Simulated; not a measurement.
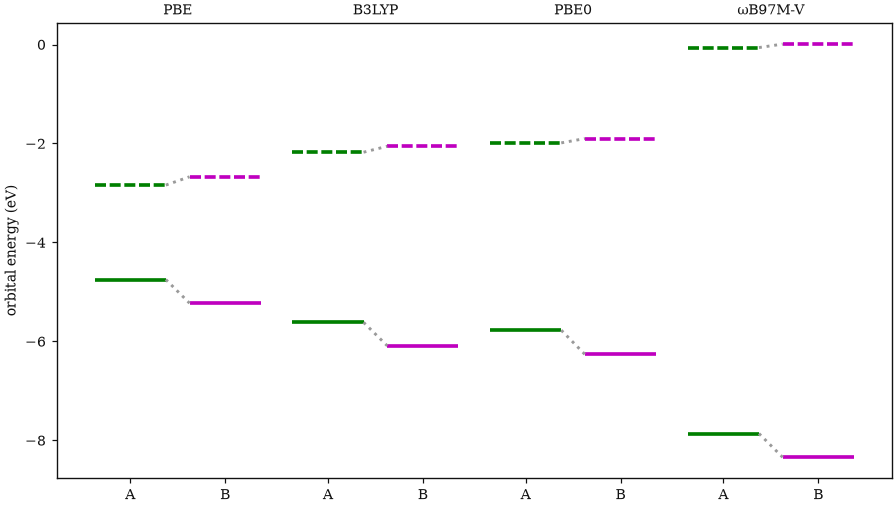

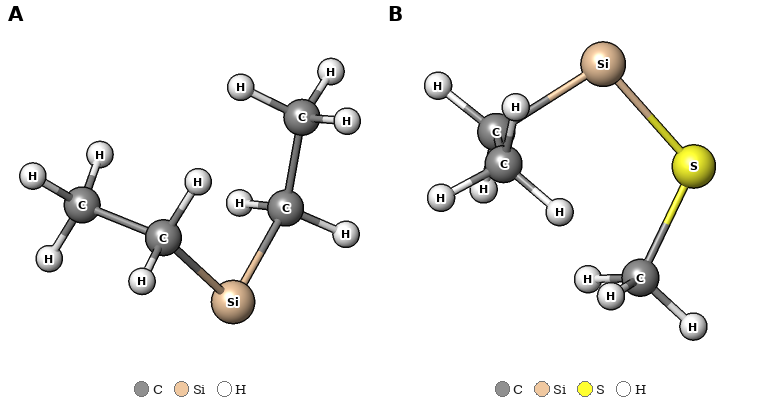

One change: A, C₄H₁₀Si (SMILES CC[Si]CC), becomes B, C₃H₈SSi (SMILES CC[Si]SC). C₂H₅ on Si is replaced by CH₃S (bound through S). HOMO (solid) and LUMO (dashed) computed in def2-TZVPP at PBE0-D4/def2-TZVP geometries, both minima by their frequencies, gas phase. Empty levels above zero depend strongly on the basis.

Question: What does the change do to HOMO and LUMO?

Answer: PBE: the HOMO falls by 0.48 eV, the LUMO rises by 0.17 eV, and the separation goes from 1.91 to 2.55 eV. B3LYP: the HOMO falls by 0.47 eV, the LUMO rises by 0.12 eV, and the separation goes from 3.44 to 4.03 eV. PBE0: the HOMO falls by 0.49 eV, the LUMO rises by 0.09 eV, and the separation goes from 3.79 to 4.36 eV. ωB97M-V: the HOMO falls by 0.48 eV, the LUMO rises by 0.07 eV, and the separation goes from 7.80 to 8.35 eV.

Question: Do the functionals agree on the effect?

Answer: They agree on the direction for both levels; the HOMO shift lies between −0.49 and −0.47 eV and the LUMO shift between 0.07 and 0.17 eV, while the separations themselves differ by up to 5.9 eV between functionals.

Note: one conformer of each flexible molecule.
